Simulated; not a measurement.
Nudged elastic band, with input and output: AlSi$_{2}$H$_{6}$ (charge +1)

- system: AlSi$_{2}$H$_{6}$, charge +1
- method: RKS PBE-D4/def2-mTZVP

One setting was made poor on purpose. It belongs to a series of runs on one base structure; here: band between the two ends.

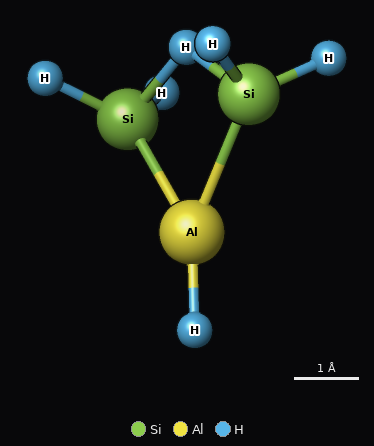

The structure as given in the input (ball-and-stick view, seen at a tilt). Sticks mark near contacts. Bond lengths as drawn: Al–H 1.57 Å, Al–Si 2.45 Å and H–Si 1.49 to 1.70 Å.

### The input
```yaml
crystal:
  periodic: [false, false, false]
  atoms:
    - { symbol: Si, position_ang: [-0.883833, 0.497219, -1.002737] }
    - { symbol: Al, position_ang: [0.246968, 1.474881, 0.938798] }
    - { symbol: Si, position_ang: [0.816114, -0.900425, 0.746249] }
    - { symbol: H, position_ang: [-2.272412, -0.050842, -0.940275] }
    - { symbol: H, position_ang: [-0.311601, 0.544502, -2.38222] }
    - { symbol: H, position_ang: [0.466138, 2.788808, 1.773667] }
    - { symbol: H, position_ang: [2.036118, -1.387608, 0.034446] }
    - { symbol: H, position_ang: [-0.163128, -0.994249, -0.635526] }
    - { symbol: H, position_ang: [0.065637, -1.972275, 1.467597] }
total_charge: 1
basis:
  gaussian: { orbitals: def2-mTZVP }
hamiltonian:
  xc: pbe
  dispersion: d4
neb:
  order_check: false
  images: 9
  f_tol: 0.5
  max_iterations: 60
  initial_path: idpp
  final_atoms:
    - { symbol: Si, position_ang: [-1.16465582, 0.38174969, -0.72974438] }
    - { symbol: Al, position_ang: [0.30606887, 1.49963618, 0.88131757] }
    - { symbol: Si, position_ang: [1.08087573, -0.79248262, 0.48856607] }
    - { symbol: H, position_ang: [-2.41908011, -0.32370755, -0.3269953] }
    - { symbol: H, position_ang: [-0.98005703, 0.48828578, -2.20894137] }
    - { symbol: H, position_ang: [0.5787733, 2.83594086, 1.66426934] }
    - { symbol: H, position_ang: [0.6782941, -1.94334023, 1.35275495] }
    - { symbol: H, position_ang: [2.12502543, -1.13409932, -0.52456252] }
    - { symbol: H, position_ang: [-0.20524347, -1.0119718, -0.59666536] }
```

Run on 2 threads of Intel Xeon (Sapphire Rapids), 16 GiB of memory available, shared host.

Launched with:
```bash
dft run input.yaml --threads 2 --pin off --max-ram 3072MiB --backend cpu --events-out ev --progress --plain --runs-dir out
```

### Output
```
Engine: dft, x86_64-unknown-linux-gnu
Functional definition: PBE
  parameter kappa = 0.804
  parameter beta = 0.06672455060314922
  exchange = pbe_x(kappa = kappa, mu = beta*pi^2/3)
  correlation = pbe_c(beta = beta)
923 factors; their error is unknown
mean field evaluation 1: about -22426.4961 eV, gradient 2.4e1 eV
mean field evaluation 2: about -22426.7555 eV, gradient 2.3e1 eV
mean field evaluation 4: about -22429.0715 eV, gradient 7.8e-1 eV
mean field evaluation 8: about -22429.0524 eV, gradient 7.1e-2 eV
mean field evaluation 16: about -22429.0524 eV, gradient 2.7e-5 eV
mean field -22429.05240378 eV, -824.2524728811 hartree, gradient 2.7e-5 eV, S^2 0.000000; 0 other end points of the search recorded, 0 dependent functions left out
the calculation of the forces begins
reference -22429.05245583 eV, -824.2524747941 hartree; 23, 23 occupied and 61, 61 virtual orbitals, 923 factors
923 factors; their error is unknown
mean field evaluation 32: about -22429.0525 eV, gradient 3.0e-5 eV
mean field -22429.05251577 eV, -824.2524769967 hartree, gradient 3.0e-5 eV, S^2 0.000000; 0 other end points of the search recorded, 0 dependent functions left out
[... from here on the field's lines of each further geometry are left out, up to the last ...]
NEB iter   1: max|band force component| = 1.011e0 eV/Å  barrier→ = 1.0539 eV  barrier← = 1.0539 eV  Δτ_max = 0.2000 Å  (265 SCF iters)
the calculation of the forces begins
reference -22429.01677364 eV, -824.2511634975 hartree; 23, 23 occupied and 61, 61 virtual orbitals, 923 factors
923 factors; their error is unknown
mean field evaluation 384: about -22428.2740 eV, gradient 2.9e-4 eV
mean field -22428.27400613 eV, -824.2238672953 hartree, gradient 1.7e-5 eV, S^2 0.000000; 1 other end points of the search recorded, 0 dependent functions left out
the calculation of the forces begins
reference -22428.27405779 eV, -824.2238691936 hartree; 23, 23 occupied and 61, 61 virtual orbitals, 923 factors
NEB iter   2: max|band force component| = 3.578e-1 eV/Å  barrier→ = 0.7620 eV  barrier← = 0.7620 eV  CI = image 5  Δτ_max = 0.0000 Å  (455 SCF iters)
```

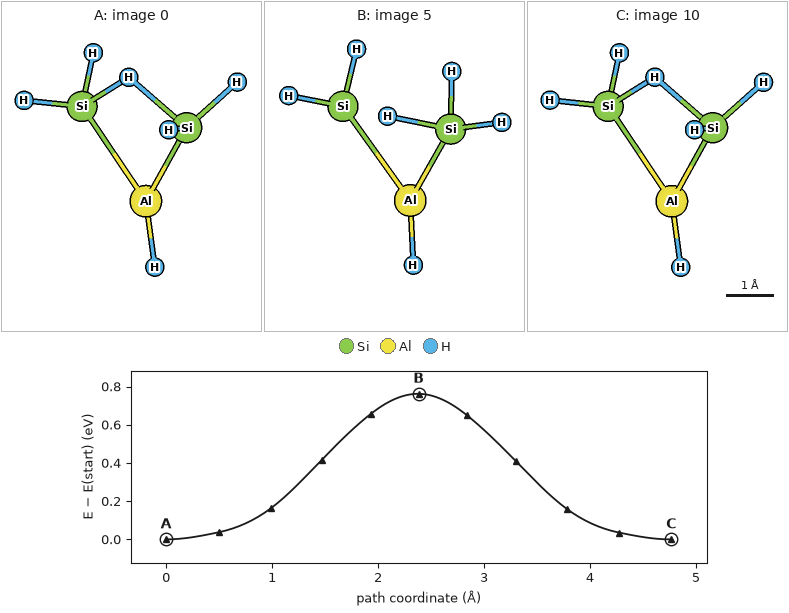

Images of the last band (counted from 0; ball-and-stick, seen at a tilt) above the energy along the path; the line is a cubic interpolation that uses the forces. The highest image is number 5, 0.762 eV above the start and 0.762 eV above the end (the climbing image); start and end have the same energy. The path is 4.77 Å long. The band converged in 2 iterations.

```
Total energy: -22428.45808070 eV, -824.2306319109 hartree
Atom 0 at    -1.328224     0.454372    -0.605527 Å, force    -0.125294    -0.040881    -0.087748 eV/Å
Atom 1 at     0.434193     1.434523     0.840882 Å, force     0.357944     0.097566     0.252282 eV/Å
Atom 2 at     1.102983    -0.809143     0.329081 Å, force    -0.310639    -0.232770    -0.273931 eV/Å
Atom 3 at    -2.472578    -0.368139    -0.102368 Å, force    -0.029771     0.008829    -0.083354 eV/Å
Atom 4 at    -1.282139     0.437153    -2.101438 Å, force    -0.082578    -0.030730     0.013346 eV/Å
Atom 5 at     0.704435     2.813315     1.556236 Å, force    -0.115191     0.046670    -0.048917 eV/Å
Atom 6 at     2.201645    -1.794384     0.587655 Å, force    -0.032629     0.062691     0.007535 eV/Å
Atom 7 at     0.888447    -0.696372    -1.199108 Å, force     0.070562    -0.028102     0.276018 eV/Å
Atom 8 at    -0.248760    -1.471313     0.694586 Å, force     0.267597     0.116728    -0.055232 eV/Å
Dipole moment:    -0.229075     0.299097    -0.013723 e Å
this run last wrote the band of iteration 2 to [file]
```

### The last band as extended XYZ (Å, eV, eV/Å)
```
9
Properties=species:S:1:pos:R:3:forces:R:3 image=0 energy=-22429.21999
Si   -0.8838    0.4972   -1.0027    0.0039  -0.0096  -0.0012
Al    0.2470    1.4749    0.9388   -0.0017   0.0073   0.0050
Si    0.8161   -0.9004    0.7462   -0.0037  -0.0040  -0.0072
H    -2.2724   -0.0508   -0.9403   -0.0029   0.0055  -0.0020
H    -0.3116    0.5445   -2.3822   -0.0025   0.0017  -0.0004
H     0.4661    2.7888    1.7737    0.0008   0.0010   0.0011
H     2.0361   -1.3876    0.0344    0.0017  -0.0007   0.0024
H    -0.1631   -0.9942   -0.6355    0.0004  -0.0008  -0.0027
H     0.0656   -1.9723    1.4676    0.0040  -0.0005   0.0050
9
Properties=species:S:1:pos:R:3:forces:R:3 image=1 energy=-22429.18284
Si   -0.9377    0.5350   -0.9961    0.0545  -0.1469   0.0486
Al    0.2932    1.4540    0.9098    0.0443   0.1037   0.1206
Si    0.8323   -0.9202    0.6960   -0.0004   0.0434   0.1661
H    -2.2291   -0.1871   -0.7791   -0.0278   0.0525  -0.0370
H    -0.5627    0.6590   -2.4365    0.0243  -0.0289  -0.0184
H     0.5572    2.7680    1.7326   -0.0148   0.0143  -0.0103
H     2.1165   -1.5068    0.2016   -0.0856   0.0161  -0.0965
H    -0.0151   -0.9113   -0.7472   -0.0484  -0.0816  -0.0607
H    -0.0546   -1.8906    1.4190    0.0539   0.0273  -0.1126
9
Properties=species:S:1:pos:R:3:forces:R:3 image=2 energy=-22429.05674
Si   -1.0088    0.5246   -0.9365    0.1691  -0.0954  -0.0768
Al    0.3392    1.4384    0.8953    0.1116   0.1039   0.1273
Si    0.8911   -0.9180    0.6182   -0.0944  -0.0178   0.2986
H    -2.2724   -0.2167   -0.6149    0.1434  -0.1269  -0.0622
H    -0.8061    0.6828   -2.4061    0.0391  -0.0050  -0.0514
H     0.6103    2.7674    1.6952   -0.0312   0.0017  -0.0227
H     2.1904   -1.6113    0.3554   -0.0800   0.0115  -0.1726
H     0.2097   -0.8905   -0.8800   -0.4140   0.1389  -0.0016
H    -0.1535   -1.7768    1.2735    0.1564  -0.0109  -0.0386
9
Properties=species:S:1:pos:R:3:forces:R:3 image=3 energy=-22428.80387
Si   -1.1149    0.5240   -0.8468    0.1644  -0.0383  -0.2214
Al    0.3813    1.4309    0.8801    0.2288   0.0834   0.1892
Si    0.9597   -0.8964    0.5330   -0.2312  -0.1416   0.1395
H    -2.3340   -0.2603   -0.4505    0.2000  -0.1727  -0.1076
H    -1.0083    0.6402   -2.3287   -0.0013   0.0484  -0.0839
H     0.6514    2.7797    1.6494   -0.0605   0.0119  -0.0408
H     2.2215   -1.6979    0.4664   -0.0257   0.0456  -0.1442
H     0.4518   -0.8549   -0.9991   -0.5098   0.1810   0.1840
H    -0.2085   -1.6652    1.0961    0.2353  -0.0177   0.0852
9
Properties=species:S:1:pos:R:3:forces:R:3 image=4 energy=-22428.56283
Si   -1.2275    0.5055   -0.7369    0.0442  -0.0087  -0.2360
Al    0.4148    1.4339    0.8609    0.3137   0.0788   0.2362
Si    1.0249   -0.8558    0.4393   -0.3185  -0.2467  -0.0906
H    -2.3780   -0.3418   -0.2788    0.0967  -0.0753  -0.1340
H    -1.1639    0.5571   -2.2269   -0.0708   0.0539  -0.0537
H     0.6837    2.8002    1.6001   -0.0935   0.0336  -0.0514
H     2.2119   -1.7632    0.5429   -0.0034   0.0820  -0.0725
H     0.6786   -0.7813   -1.1027   -0.2731   0.0702   0.2934
H    -0.2446   -1.5546    0.9021    0.3049   0.0122   0.1086
9
Properties=species:S:1:pos:R:3:forces:R:3 image=5 energy=-22428.45803
Si   -1.3282    0.4544   -0.6055   -0.1253  -0.0409  -0.0877
Al    0.4342    1.4345    0.8409    0.3579   0.0976   0.2523
Si    1.1030   -0.8091    0.3291   -0.3106  -0.2328  -0.2739
H    -2.4726   -0.3681   -0.1024   -0.0298   0.0088  -0.0834
H    -1.2821    0.4372   -2.1014   -0.0826  -0.0307   0.0133
H     0.7044    2.8133    1.5562   -0.1152   0.0467  -0.0489
H     2.2016   -1.7944    0.5877   -0.0326   0.0627   0.0075
H     0.8884   -0.6964   -1.1991    0.0706  -0.0281   0.2760
H    -0.2488   -1.4713    0.6946    0.2676   0.1167  -0.0552
9
Properties=species:S:1:pos:R:3:forces:R:3 image=6 energy=-22428.56960
Si   -1.3927    0.3929   -0.4589   -0.1554  -0.1511   0.1079
Al    0.4397    1.4509    0.8188    0.3246   0.0913   0.2111
Si    1.1622   -0.7624    0.2083   -0.1578  -0.1329  -0.3543
H    -2.5441   -0.3804    0.0913   -0.1014   0.0357  -0.0087
H    -1.3773    0.3381   -1.9586   -0.0268  -0.1646   0.0827
H     0.7304    2.8316    1.5222   -0.1004   0.0275  -0.0383
H     2.1591   -1.7970    0.6300   -0.0842   0.0208   0.0660
H     1.0814   -0.6576   -1.3064    0.2448  -0.0301   0.2065
H    -0.2587   -1.4159    0.4534    0.0566   0.3034  -0.2730
9
Properties=species:S:1:pos:R:3:forces:R:3 image=7 energy=-22428.81162
Si   -1.4241    0.3120   -0.3256   -0.0787  -0.1996   0.1804
Al    0.4378    1.4701    0.7843    0.2419   0.0918   0.1604
Si    1.2139   -0.7234    0.1056    0.0382   0.0377  -0.2932
H    -2.5666   -0.4192    0.2917   -0.0796  -0.0089   0.0514
H    -1.5170    0.2979   -1.8253    0.0803  -0.2575   0.0960
H     0.7592    2.8525    1.4694   -0.0680   0.0051  -0.0277
H     2.0834   -1.7886    0.6961   -0.1463  -0.0335   0.0455
H     1.2869   -0.6535   -1.3981    0.1976  -0.0441   0.1427
H    -0.2734   -1.3477    0.2020   -0.1855   0.4090  -0.3555
9
Properties=species:S:1:pos:R:3:forces:R:3 image=8 energy=-22429.05961
Si   -1.4388    0.2320   -0.2158    0.0620  -0.1603   0.0959
Al    0.4254    1.4965    0.7499    0.1240   0.1153   0.1022
Si    1.2516   -0.6740    0.0148    0.1903   0.1736  -0.1740
H    -2.5311   -0.4937    0.4947   -0.0222  -0.0489   0.0483
H    -1.6314    0.2304   -1.7037    0.0740  -0.1814   0.0691
H     0.7758    2.8795    1.4165   -0.0353  -0.0032  -0.0167
H     1.9521   -1.7699    0.7546   -0.1865  -0.0567  -0.0083
H     1.4925   -0.6667   -1.4683    0.0542  -0.0795   0.1276
H    -0.2962   -1.2341   -0.0427   -0.2605   0.2412  -0.2442
9
Properties=species:S:1:pos:R:3:forces:R:3 image=9 energy=-22429.18409
Si   -1.4512    0.1864   -0.1366    0.1130  -0.1050  -0.0513
Al    0.4072    1.5314    0.7172    0.0854   0.1342   0.0522
Si    1.2824   -0.6155   -0.0564    0.1152   0.1191  -0.0268
H    -2.4173   -0.6065    0.6813    0.0083  -0.0394   0.0079
H    -1.7446    0.1505   -1.6027   -0.0573   0.0279   0.0201
H     0.7761    2.9173    1.3627   -0.0208   0.0095  -0.0003
H     1.7575   -1.7471    0.7996   -0.1285  -0.0075  -0.0347
H     1.6942   -0.7105   -1.4960   -0.0705  -0.0562   0.0936
H    -0.3042   -1.1061   -0.2691   -0.0447  -0.0826  -0.0609
9
Properties=species:S:1:pos:R:3:forces:R:3 image=10 energy=-22429.22002
Si   -1.3503    0.2154   -0.4061   -0.0028  -0.0059  -0.0028
Al    0.2904    1.5018    0.8830    0.0004   0.0018  -0.0011
Si    1.2709   -0.6267    0.1644   -0.0001  -0.0053  -0.0020
H    -2.3520   -0.6907    0.2335    0.0037   0.0035   0.0001
H    -1.5499    0.3944   -1.8763    0.0035   0.0011   0.0046
H     0.5485    2.8401    1.6675   -0.0007  -0.0055  -0.0021
H     1.2634   -1.8523    1.0197   -0.0010   0.0048  -0.0007
H     2.0744   -0.7688   -1.0876   -0.0034   0.0032   0.0028
H    -0.1952   -1.0132   -0.5980    0.0004   0.0024   0.0012
```

### Key numbers

| quantity | value |
| --- | --- |
| outcome | converged |
| barrier, forward | 0.762 eV |
| barrier, backward | 0.762 eV |
| wall time | 24 s (CPU time 46 s) |
| peak memory | 0.14 GiB |

### Notes

A deliberately poor setting: loose force. The order of the saddle point was not checked.
